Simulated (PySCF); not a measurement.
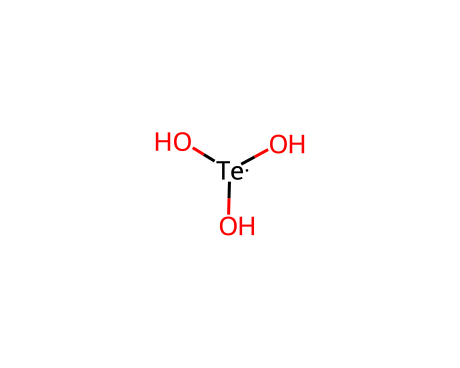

2D structure. The species is neutral and a spin doublet.

Give its SMILES.

Answer. O[Te](O)O

Give the formula, hydrogens included.

Answer. H3O3Te.

An optimisation with PBE/def2-SVP with core potentials gave a structure of which point group?

Answer. C1.

More results for the same structure follow; atom numbers are the same in all pictures, views and colours differ. The geometry was computed by an optimisation with PBE/def2-SVP with core potentials.

## Geometry

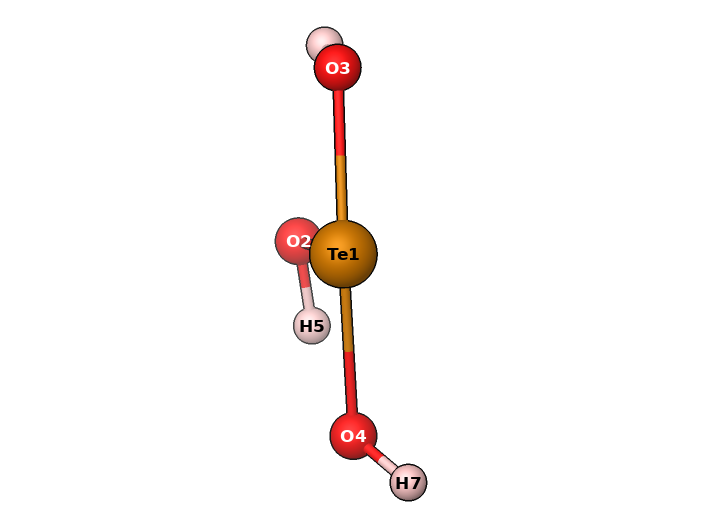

O2 lies behind Te1. The molecule seen a little off the Te1–O2 bond, Te1 in front. Atoms fade into the background with distance from the viewer.

What is the torsion angle O3–Te1–O2–H5? The sign is positive where the front bond must turn clockwise to cover the back bond.

Answer. 168°, antiperiplanar (anti).

## Vibrations

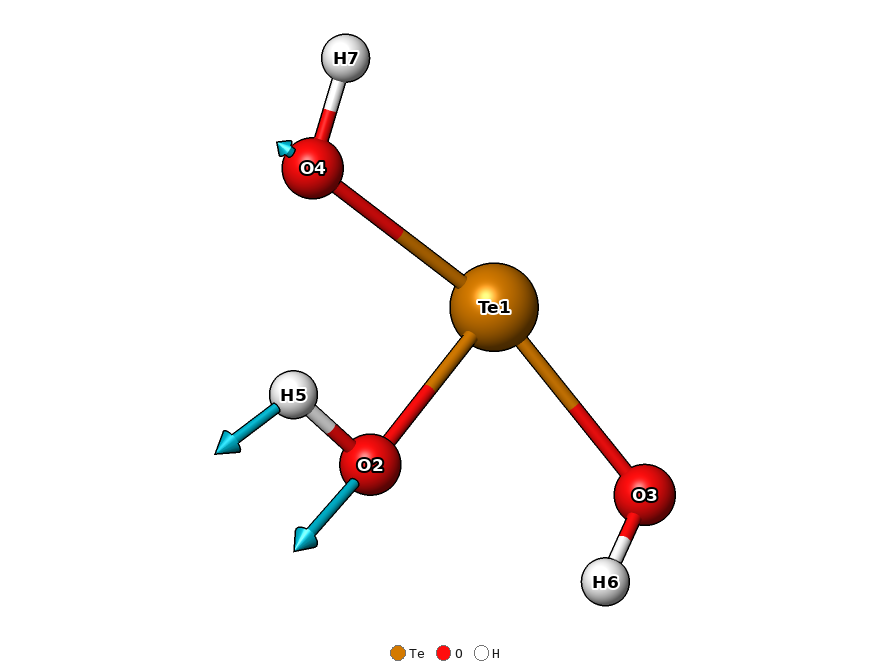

The arrows show one normal mode. Harmonic vibrations computed with UKS-based PBE, Te def2-SVP with ECP28, O def2-SVP, H def2-SVP; scalar-relativistic core potentials; density fitting (PySCF 2.14.0) at a stationary point of the same level.

Describe the motion.

Answer. Mostly O–Te stretching.

At what wavenumber does it lie?

Answer. 590 cm⁻¹, symmetry a in C1, infrared intensity 25 km/mol; it is mode 9 of 15 counted from the lowest.

## Thermal motion

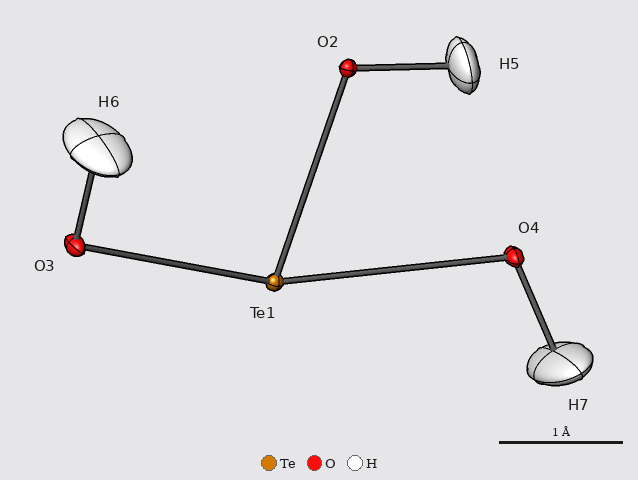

Displacement ellipsoids at the 50 % level, from the internal vibrations of the free molecule (harmonic, no overall translation or rotation; no half-axis is drawn under 0.075 Å). Vibrations computed with UKS-based PBE, Te def2-SVP with ECP28, O def2-SVP, H def2-SVP; scalar-relativistic core potentials; density fitting (PySCF 2.14.0). Temperature: 0 K (zero-point motion alone).

Which atom has the largest mean-square displacement?

Answer. H7, with U_eq = 0.0492 Å².

Does H7 move more along its bond or across it?

Answer. Across it: the root-mean-square amplitude is 0.085 Å along the bond and up to 0.339 Å across, since bending and torsion are softer than stretching.

Give the displacement parameters, one line for each set of equivalent atoms.

| atom | U_eq (Å²) | rms amplitudes (Å) |
| --- | --- | --- |
| Te1 | 0.00018 | 0.009, 0.012, 0.018 |
| O2 | 0.0018 | 0.036, 0.041, 0.048 |
| O3 | 0.0038 | 0.042, 0.052, 0.083 |
| O4 | 0.0035 | 0.044, 0.050, 0.079 |
| H5 | 0.0196 | 0.080, 0.143, 0.179 |
| H6 | 0.0316 | 0.080, 0.160, 0.250 |
| H7 | 0.0492 | 0.082, 0.160, 0.339 |

## Dipole moment

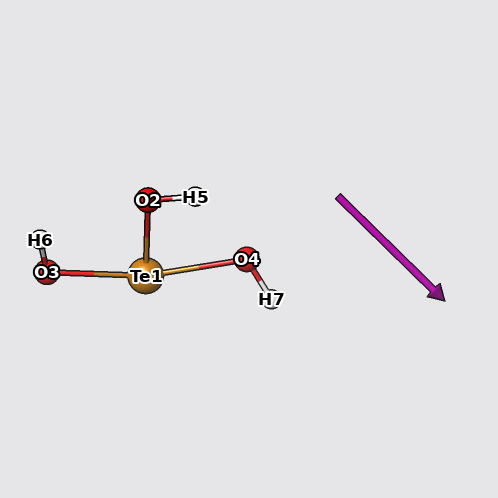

The arrow beside the molecule shows the direction of the dipole moment, from the negative to the positive end (its length means nothing). Properties computed with UKS-based PBE, Te def2-SVP with ECP28, O def2-SVP, H def2-SVP; scalar-relativistic core potentials; density fitting (PySCF 2.14.0).

How large is the dipole moment?

Answer. 2.02 D; it points from the side of H6 to the side of H7 (the outermost atoms at the two ends).

Cost: the PySCF run behind this (7 atoms in its input) needed 2.5 min of wall time on 4 threads (processor not recorded).
